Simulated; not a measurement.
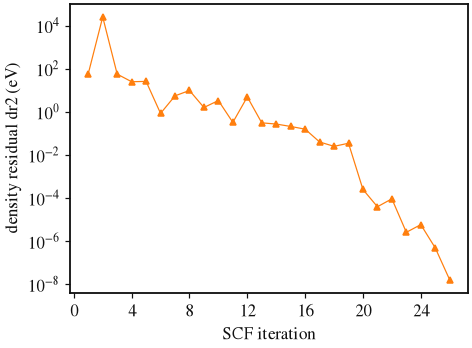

The plot shows the SCF iterations of a calculation: density residual dr2. The starting density is a sum of atomic densities corrected by a trained network.

HfO2 (slab, 12 atoms in the cell), run with an electronic-structure code.

```
crystal:
  lattice:
    - [3.6045556798, 0.0, 0.0]
    - [0.0, 3.6045556798, 0.0]
    - [0.0, 0.0, 23.9208201753]
  atoms:
    - { symbol: O, position: [0.5, 0.0, 0.3134562735] }
    - { symbol: O, position: [0.0, 0.5, 0.3134562735] }
    - { symbol: Hf, position: [0.5, 0.5, 0.3533425024] }
    - { symbol: O, position: [0.0, 0.5, 0.4229771205] }
    - { symbol: O, position: [0.5, 0.0, 0.4229771205] }
    - { symbol: Hf, position: [0.0, 0.0, 0.4636562688] }
    - { symbol: O, position: [0.5, 0.0, 0.5327383498] }
    - { symbol: O, position: [0.0, 0.5, 0.5327383498] }
    - { symbol: Hf, position: [0.5, 0.5, 0.5734297333] }
    - { symbol: O, position: [0.0, 0.5, 0.642384278] }
    - { symbol: O, position: [0.5, 0.0, 0.642384278] }
    - { symbol: Hf, position: [0.0, 0.0, 0.6799076805] }
basis:
  ecutwfc: 420
  ecutrho_ratio: 6
kpoints:
  mp_grid: { grid: [7, 7, 1] }
hamiltonian:
  xc: pbe
scf:
  occupations: { method: gaussian, width: 0.05 }
output:
  forces: true
  eigenvalues: true
efield:
  axis: 3
  dipole_correction: true
  ramp_width: 0.04
```

Launched with:
```bash
dft run input.yaml --threads 2 --pin off --max-ram 5632MiB --backend cpu --events-out ev --progress --plain --runs-dir out
```

Question: Did the calculation converge?

Answer: It converged, after 26 iterations. The residual falls unevenly and jumps up by a factor of two or more 6 times on the way down, most sharply at step 2 (by a factor of about 400).

Question: Read the residual at the first and at the last step drawn.

Answer: It starts near 60 and ends near 2 × 10⁻⁸ eV.

The run behind this (12 atoms in its input) needed 46 s (wall time) on 2 threads of Arm Neoverse V1, with a peak memory of 0.76 GiB. The host was shared with other jobs. The program was a development build.
